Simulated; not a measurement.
# Be4Bi2O (built on the sites of a database entry of Ca4Bi2O), mode at Γ of 442.0i cm⁻¹, pattern of space group no. 42: energy from the parent against largest atomic shift, fitted and tested on a withheld row

System: Be4Bi2O (built on the sites of a database entry of Ca4Bi2O), mode at Γ of 442.0i cm⁻¹, pattern of space group no. 42, 4 Be, 2 Bi and 1 O in the cell. Cell as run: a = 6.664, b = 6.664, c = 6.664 Å, angles 143.7, 143.7, 52.3°, 7 atoms. From the study “Be4Bi2O (built on the sites of a database entry of Ca4Bi2O): following an unstable mode”.

Method: DFT PBEsol, scalar-relativistic, plane waves, PAW. Settings shared by all rows: cutoff 420 eV, Methfessel-Paxton occupations, smearing width 0.2 eV. Each path keeps the symmetry of its pattern, so a lower phase may lie along a pattern not tried. The q mesh stands for a supercell only 8.3 Å across, so branches between the solved wavevectors are rough. Spin-orbit coupling is left out, which can matter for the heavy elements here. A phonon run warned that its eigensolver left some bands unconverged in a pass. The starting cell was built on a prototype and not taken from a measurement, so the phase need not exist.

Computed values, one withheld:

```csv
largest atomic shift (Å),energy from the parent (meV/atom)
0,0.0
0.04,-2.9
0.08,?
0.14,-31.2
0.22,-62.4
0.32,-73.9
0.45,75.1
```

**Question.** Fit the rows given and predict the energy from the parent at largest atomic shift = 0.08 Å.

**Law.** Measured from the parent, where it is zero, the energy is expanded in even powers of the amplitude, as for a mode whose two signs are alike. In symbols, E = c2 u² + c4 u⁴ + c6 u⁶, with energy from the parent in meV/atom.

**Fit.** Least squares on 5 rows gives c2 = -1788.31, c4 = 10167.4 and c6 = 2445.14.

```csv
largest atomic shift (Å),computed,fit,computed − fit
0.04,-2.9,-2.84,-0.06
0.14,-31.2,-31.13,-0.07
0.22,-62.4,-62.46,0.06
0.32,-73.9,-73.88,-0.02
0.45,75.1,75.10,0.00
```

The quadratic term is negative, so the parent is unstable along this mode; the fit's minimum lies at u = 0.292 Å, 77 meV/atom down.

**Prediction.** At largest atomic shift = 0.08 Å the law predicts -11.03 meV/atom. The computed value is -11.1 meV/atom, within one unit of its last digit of the prediction. The row lies between fitted rows, so this is an interpolation. The miss is of the size of the rounding of the printed values.

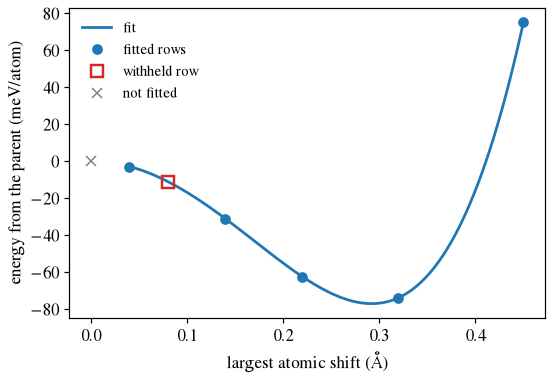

The rows, the fitted law and the withheld row.

Wall times in the study that this comes from, which may hold more runs than are used here (PBEsol, Be4Bi2O, cutoff 420 eV), all on 8 threads of AMD EPYC 7R43 (Zen 3), shared host:

| run | atoms | k-mesh | q-mesh | runs | wall time |
| --- | --- | --- | --- | --- | --- |
| SCF | 7 | 8×8×8 | – | 1 | 2.2 s |
| cell relaxation | 7 | 8×8×8 | – | 1 | 14 s |
| cell relaxation | 7 | 12×12×12 | – | 4 | 18 s to 2 min each |
| DFPT phonons | 7 | 12×12×12 | – | 2 | 2.1 to 5.6 min each |
| DFPT phonons | 7 | 12×12×12 | 2×2×2 | 1 | 13 min |
| SCF | 14 | 8×8×4 | – | 21 | 4 to 12 s each |
| cell relaxation | 14 | 8×8×4 | – | 3 | 1.9 to 3.3 min each |
| SCF | 7 | 12×12×12 | – | 15 | 3.1 to 15 s each |

[Logs are printed without paths, hosts, clocks, repeated set-up lines and the standing remarks that a program may print on its own settings, such as how far it seeks lower states.]

[Hosts, paths, dates, database ids (printed as entryN), source tags and the programs' standing remarks are cut or masked in the printed files.]
